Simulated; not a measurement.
# AlCl₂F₂H: what the fields show

Input file:

```
crystal:
  periodic: [false, false, false]
  atoms:
    - { symbol: Al, position_ang: [0.018789, 0.246868, -0.094691] }
    - { symbol: F, position_ang: [0.031254, 0.284922, 1.575167] }
    - { symbol: Cl, position_ang: [1.786373, 0.363053, -1.149707] }
    - { symbol: F, position_ang: [-1.447523, 0.20246, -0.825195] }
    - { symbol: Cl, position_ang: [0.591211, -2.837146, 1.279456] }
    - { symbol: H, position_ang: [0.286397, -1.774757, 2.01517] }
basis:
  gaussian: { orbitals: def2-SVP }
hamiltonian:
  xc: { name: BHLYP }
relax:
  f_tol: 0.03
  max_steps: 50
output:
  orbitals: {}
```

Run with:

```sh
dft run input.yaml --threads 2 --pin off --max-ram 3072MiB --backend cpu --events-out ev --progress --plain --runs-dir out
```

The fields are those of the run's last geometry, not of the input's.

Level of theory: RKS BHLYP/def2-SVP.

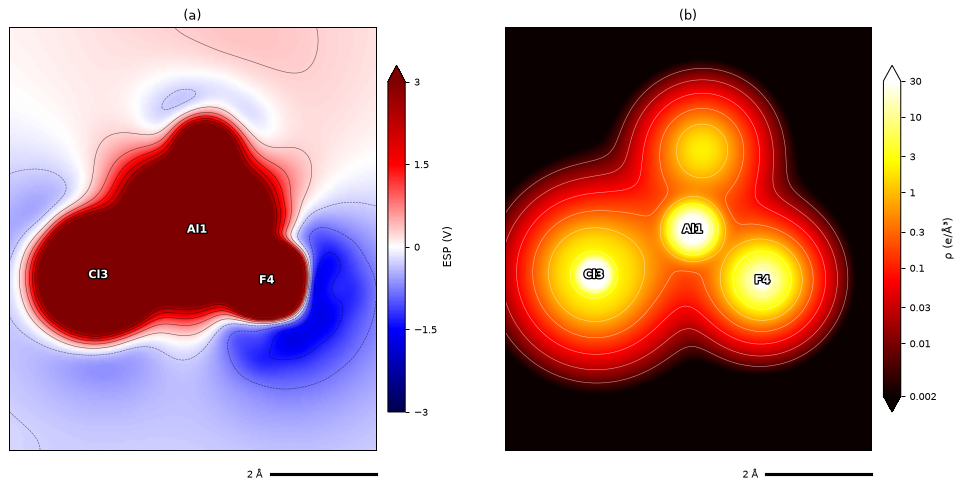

Figure 1. (a) electrostatic potential; (b) total electron density on the plane of atoms Cl3, Al1 and F4.

Read the bonding off the picture.

Answer.
- The section cuts through Al, Cl and F sites.
- Al–F (1.64 Å): the density is about 0.84 e/Å³ at the midpoint.
- Al–Cl (2.08 Å): ρ at the midpoint is about 0.75 e/Å³.
- In this plane, outside the dense part of the molecule, the potential is most negative (−1.7 V) near F4.

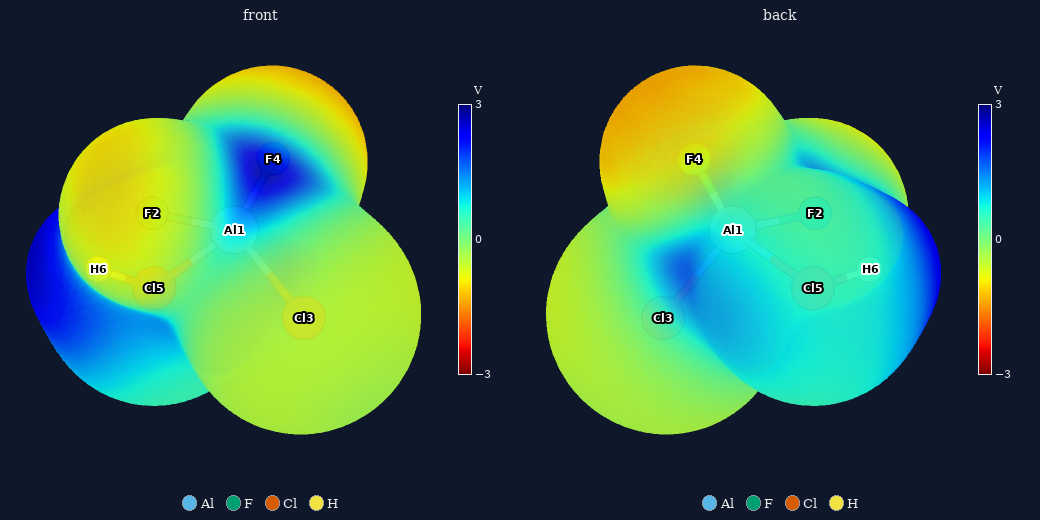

Figure 2. The molecular electrostatic potential painted on the density surface at 0.001 e/bohr³, seen from the front and from behind; red is negative and blue positive.

Which sites attract a positive test charge, and which a negative one?

Answer. A positive charge is drawn to the negative regions and a negative charge to the positive ones. The most negative region (about −1.4 V, or −32 kcal/mol for a unit charge) lies over F4, the most positive (about +2.6 V, or +60 kcal/mol for a unit charge) over Al1 and H6.

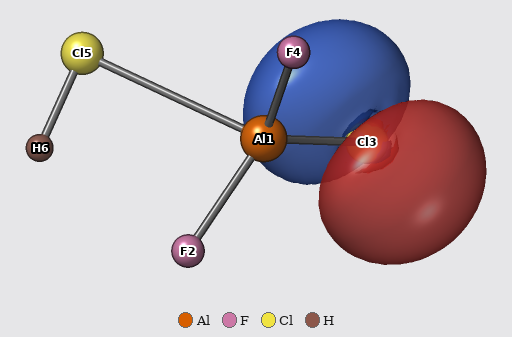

Figure 3. The HOMO−1 at ±0.15 Å⁻³ᐟ² (red and blue are the two phases), seen from one side.

What is the character of this orbital?

Answer. By Hirshfeld shares it lies mainly on Cl3 (about 90 %); largely a lone pair of Cl3. Its energy is −10.58 eV.

Time and hardware: a run of the BHLYP/def2-SVP relaxation behind this (6 atoms in its input) took 25 s (wall time) on 2 threads of Intel Xeon Platinum 8175M (Skylake/Cascade Lake), with a peak memory of 0.19 GiB. The host was shared with other jobs. The program was a development build.
